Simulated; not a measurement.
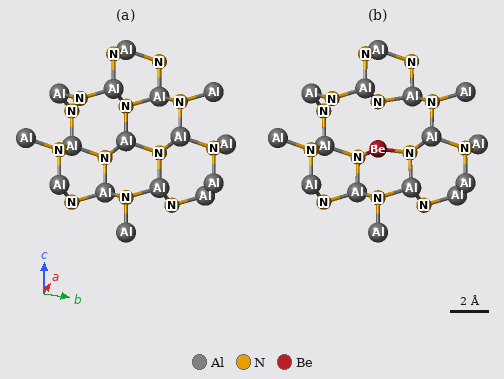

Left: perfect AlN. Right: the same region with one point defect, after relaxing the atoms in a supercell of 96 sites. A ball-and-stick model of the atoms within 5.4 Å of one point, in a slice 3.4 Å thick across the line of sight, seen from a free direction.

These are results of an electronic-structure code, DFT, HSE06, PAW, plane waves, not measurements. Settings: plane-wave cutoff 420 eV; k-point mesh 1 × 1 × 1; mesh shifted by (0.25, 0.25, 0.25); collinear spin. Fermi-Dirac smearing of 0.01 eV. The axes drawn are those of the host's conventional cell.

**Which defect is it?**

An aluminium atom is replaced by beryllium.

The charge state of the cell is 0.

**What does the relaxation do around it?**

In the host the Al atom has 4 N at 1.89 to 1.91 Å; the Be atom ends with 3 N at 1.72 to 1.73 Å. Of the host's atoms, a nitrogen atom moves furthest from its site, by 0.25 Å. The Be atom itself moves 0.41 Å from where it was put. The cell's net moment is 1.00 μB.

Run time: the HSE06 relaxation behind this (96 atoms in its input) needed 53 s of wall time on one NVIDIA GB200 GPU, with 8 threads of Arm Neoverse V2. The machine was shared, so the time is rough. The program was a development build.
